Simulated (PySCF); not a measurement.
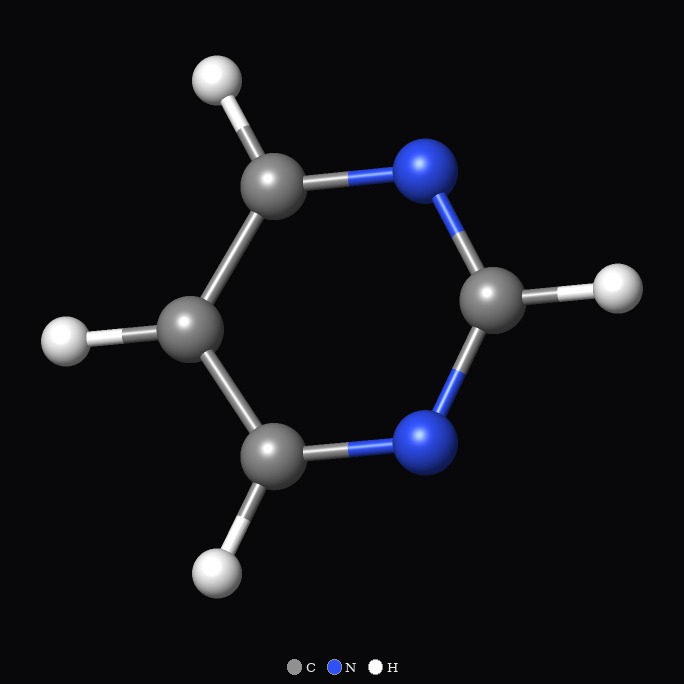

Ball-and-stick drawing of a structure.

The computed structure is the end point of a PBE0-D3(BJ)/def2-SVP optimisation. No frequency run is at hand to confirm it as a minimum.

Count the atoms of each element.

C₄H₄N₂, 10 atoms: 4 carbon, 4 hydrogen and 2 nitrogen.

What is its SMILES?

c1cncnc1

Count the bonded pairs by element.

4 C–N, 4 C–H, 2 C–C.

How many sets of symmetry-equivalent atoms are there?

7: 1 C, 2 C, 2 N, 1 C, 1 H, 2 H, 1 H.

Cost: the PBE0-D3(BJ)/def2-SVP geometry optimisation behind this (10 atoms in its input) took 31 s of wall time on one thread of Intel Xeon Platinum 8488C, with a peak memory of 0.42 GiB. The host was shared, so the time is rough.
